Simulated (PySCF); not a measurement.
## TaH₂: frequency calculation

System: TaH₂, multiplicity 2.
Method: UKS-based PBE0, Ta def2-TZVP with ECP60, H def2-TZVP; non-relativistic Hamiltonian with a scalar-relativistic core potential; density fitting (PySCF 2.14.0).

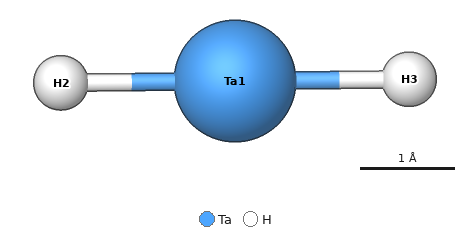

Fig. 1: The input geometry (ball-and-stick view, seen on its broad side; atoms are numbered from 1 in the order of the input). Sticks mark near contacts. Bond lengths as drawn: H–Ta 1.88 Å.

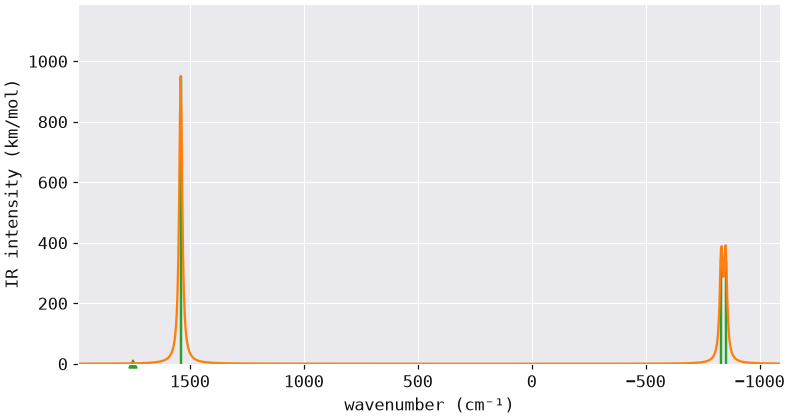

Fig. 2: Harmonic infrared spectrum, unscaled: sticks (degenerate modes added up, dark ones marked on the axis) with a Lorentzian envelope of 16 cm⁻¹ full width, scaled to the tallest stick; imaginary modes are drawn at negative wavenumbers. 4 modes from 851i to 1749 cm⁻¹, 2 imaginary beyond 8i (851i, 832i cm⁻¹): not a minimum. The strongest line is at 1540 cm⁻¹ (951 km/mol). All modes, in cm⁻¹ (km/mol): 851i (340), 832i (347), 1540 (951), 1749 (0.0). The two bends of a linear molecule should be equal; they aren't, because the electronic state found breaks the axial symmetry.

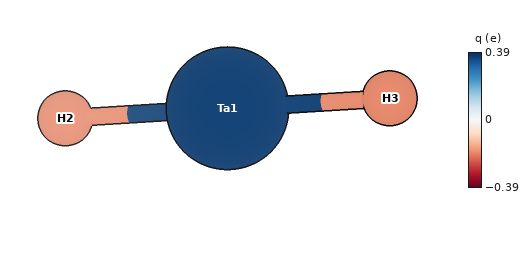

Fig. 3: Mulliken charges, as the colour of each atom (ball-and-stick view, seen at a tilt; atoms are numbered from 1 in the order of the input). By element: Ta +0.37 and H −0.18 e.

The input and output of the run follow.

Input:
```python
from pyscf import gto, scf, dft
mol = gto.M(atom='''
Ta     0.000000     0.000000     0.000000
H     -0.000000     0.000000     1.876838
H      0.000000     0.000000    -1.876838''',
    basis={'Ta': 'def2-TZVP', 'H': 'def2-TZVP'},
    ecp={'Ta': 'def2-TZVP'},
    charge=0, spin=1)
mf = dft.UKS(mol, xc='PBE0')
mf.grids.atom_grid = (75, 302)
aux = {'Ta': 'def2-universal-JKFIT', 'H': 'def2-universal-JKFIT'}
mf = mf.density_fit(auxbasis=aux)
mf.conv_tol = 1e-09
mf.diis_space = 10
mf.max_cycle = 60
mf.verbose = 4
mf.kernel()
```

The script is an equivalent of the set-up of the self-consistent field. The run itself was carried out by a driver, which started from the orbitals of the step before it where there was one and computed the further properties.

Command:
```bash
OMP_NUM_THREADS=2 python axn.py task.json out
```

What the program printed:
```
init E= -57.9953261379177
  alpha nocc = 8  HOMO = -0.23845665303859  LUMO = -0.101531821148034
  beta  nocc = 7  HOMO = -0.23530754672672  LUMO = -0.103639911166681
  HOMO = -0.235307546727  LUMO = -0.103639911167  gap/eV = 3.58286
cycle= 1 E= -57.9953261379206  delta_E= -2.87e-12  |g|= 4.98e-07  |ddm|= 3.09e-06
  alpha nocc = 8  HOMO = -0.238456823356531  LUMO = -0.101531956961699
  beta  nocc = 7  HOMO = -0.235307662888701  LUMO = -0.103640019845665
  HOMO = -0.235307662889  LUMO = -0.103640019846  gap/eV = 3.58286
Extra cycle  E= -57.9953261379227  delta_E= -2.1e-12  |g|= 4.46e-07  |ddm|= 2.55e-06
converged SCF energy = -57.9953261379227  <S^2> = 1.6026627  2S+1 = 2.7222511
```

Results in brief:

- outcome: converged
- total energy: −57.995326 hartree
- ⟨S²⟩: 1.603
- zero-point energy: 0.007491 hartree
- dipole moment: 0.00 D
- wavenumbers, lowest and highest: 851i and 1749 cm⁻¹
- hardware: 2 threads of Arm Neoverse V1, 24 GiB of memory available, shared host
- wall time: 12 s (CPU time 19 s)
- peak memory: 0.6 GiB

Checks after the run noted: the SCF density has lower symmetry than the nuclear frame; spin contamination. ⟨S²⟩ is 1.60 against 0.75 for a pure state: the solution is spin-contaminated.
